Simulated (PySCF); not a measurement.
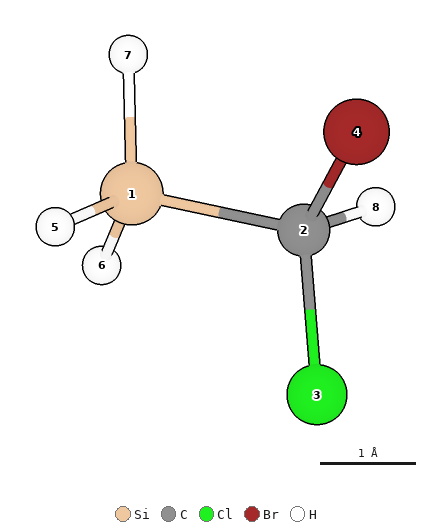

**Figure 1.** The structure as given in the input (ball-and-stick view, seen at a tilt; atoms are numbered from 1 in the order of the input). Bond lengths as drawn: Br–C 1.97 Å, C–Cl 1.77 Å, C–H 1.10 Å, C–Si 1.90 Å and H–Si 1.44 to 1.48 Å.

CH4BrClSi: geometry relaxation

CH4BrClSi, computed with PBE0-D3(BJ)/def2-SVP geometry optimisation, gas phase (PySCF 2.14.0).

### Input file
```
{"job": {"xc": "PBE0", "basis": "def2-SVP", "d3": "d3bj", "grid": 1, "shake": 0.01, "kind": "geom"}, "charge": 0, "multiplicity": 1}
Si    -0.982270    -0.251270     0.004650
C      0.876550     0.119460    -0.173940
Cl     1.772310    -1.016480     0.840540
Br     1.265830     1.972970     0.367630
H     -1.324790    -0.036620     1.398230
H     -1.191830    -1.599060    -0.445030
H     -1.660170     0.745440    -0.860410
H      1.299500     0.046430    -1.184130
```

The first line tells a small driver script what to run in PySCF; the rest is the geometry in Å.

Run on 1 CPU thread, shared host.

Command:
```bash
OMP_NUM_THREADS=1 python <driver script> task.json out
```

### The program's output
```
step   0  E = -3363.15127969  max force = 0.023579
step   1  E = -3363.15378383  max force = 0.005534
step   2  E = -3363.15398884  max force = 0.001242
step   3  E = -3363.15400379  max force = 0.000302
optimisation converged
```

### Trajectory as extended XYZ (Å, eV, eV/Å), 4 frames, from step=0 to step=3
```
8
Properties=species:S:1:pos:R:3:forces:R:3 step=0 energy=-91516.00771
Si   -0.9823   -0.2513    0.0046    0.6212   1.2125  -0.4574
C     0.8766    0.1195   -0.1739    0.2887   0.3671   0.1531
Cl    1.7723   -1.0165    0.8405    0.1860  -0.2873   0.1608
Br    1.2658    1.9730    0.3676   -0.1800  -0.1987  -0.1047
H    -1.3248   -0.0366    1.3982   -0.2159  -0.0012   0.7016
H    -1.1918   -1.5991   -0.4450   -0.2667  -1.0480  -0.2997
H    -1.6602    0.7454   -0.8604   -0.2488  -0.0038  -0.1076
H     1.2995    0.0464   -1.1841   -0.1845  -0.0405  -0.0461
8
Properties=species:S:1:pos:R:3:forces:R:3 step=1 energy=-91516.07586
Si   -0.0206   -0.2389    0.2277   -0.0304  -0.2846   0.0661
C     1.8556    0.0496    0.0804    0.0365  -0.0795  -0.0076
Cl    2.7627   -1.0875    1.1172   -0.1669   0.1435  -0.1153
Br    2.2302    1.9045    0.5102    0.0614   0.0827   0.0558
H    -0.3998   -0.0437    1.6535   -0.0184   0.0213  -0.0129
H    -0.3067   -1.6437   -0.2071    0.0232   0.0743   0.0532
H    -0.7500    0.7039   -0.6649    0.0467   0.0685  -0.0097
H     2.2192   -0.0890   -0.9445    0.0480  -0.0263  -0.0296
8
Properties=species:S:1:pos:R:3:forces:R:3 step=2 energy=-91516.08144
Si   -0.0210   -0.2481    0.2315   -0.0165  -0.0638  -0.0030
C     1.8522    0.0544    0.0720    0.0144   0.0036  -0.0199
Cl    2.7435   -1.0820    1.1084   -0.0184   0.0012   0.0063
Br    2.2390    1.9100    0.5173    0.0063  -0.0145  -0.0046
H    -0.4027   -0.0436    1.6550   -0.0019   0.0138  -0.0059
H    -0.3049   -1.6510   -0.1950    0.0138   0.0109   0.0211
H    -0.7379    0.7031   -0.6650    0.0036   0.0212   0.0052
H     2.2224   -0.0876   -0.9517   -0.0012   0.0277   0.0007
8
Properties=species:S:1:pos:R:3:forces:R:3 step=3 energy=-91516.08184
Si   -0.0214   -0.2504    0.2319   -0.0042  -0.0074  -0.0131
C     1.8515    0.0550    0.0691   -0.0029   0.0074  -0.0085
Cl    2.7380   -1.0830    1.1067    0.0061  -0.0155   0.0084
Br    2.2409    1.9085    0.5177    0.0017   0.0001  -0.0012
H    -0.4017   -0.0403    1.6547   -0.0002   0.0092   0.0000
H    -0.3024   -1.6543   -0.1885    0.0034  -0.0043   0.0083
H    -0.7370    0.7030   -0.6643   -0.0025   0.0012   0.0056
H     2.2225   -0.0833   -0.9547   -0.0012   0.0093   0.0006
```

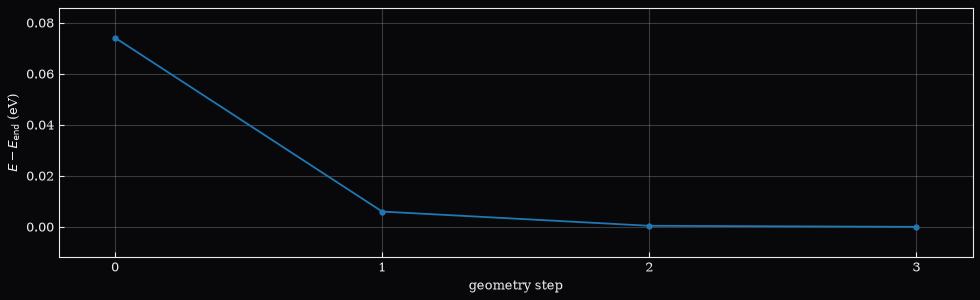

**Figure 2.** Progress of the relaxation, step by step (steps are counted from 0).

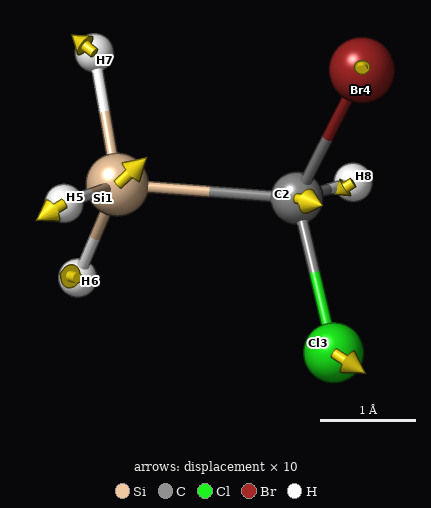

**Figure 3.** The starting structure with the displacements as yellow arrows, magnified 10 times (ball-and-stick view, seen at a tilt). The two geometries are laid on each other by the best rigid fit. Si1 moves most after the best rigid fit: 0.044 Å. Largest moves by element: Si 0.044 Å, Cl 0.042 Å, C 0.039 Å, H 0.037 Å, Br 0.016 Å. Distances before and after: Si1–H6 1.436 → 1.492 Å, Si1–H5 1.451 → 1.488 Å, C2–Br4 1.970 → 1.946 Å, C2–Cl3 1.767 → 1.777 Å. Among the angles that change: Si1–C2–H8 116.7° → 113.1°, C2–Si1–H7 105.1° → 108.5°, H5–Si1–H6 113.9° → 110.7°. After 3 geometry steps the energy has fallen by 0.074 eV. Largest force component: 1.2 eV/Å at the start, 0.015 eV/Å at the end. (Atoms are counted from 1 in the order of the input.)

### Summary

```json
{"quantity": "outcome", "value": "converged"}
{"quantity": "total energy", "value": "−3363.154004 hartree"}
{"quantity": "dipole moment", "value": "1.46 D"}
{"quantity": "point group", "value": "C1"}
{"quantity": "wall time", "value": "18 s"}
{"quantity": "peak memory", "value": "0.43 GiB"}
```

Hardware: one thread of Arm Neoverse V1. The machine was shared with other jobs.
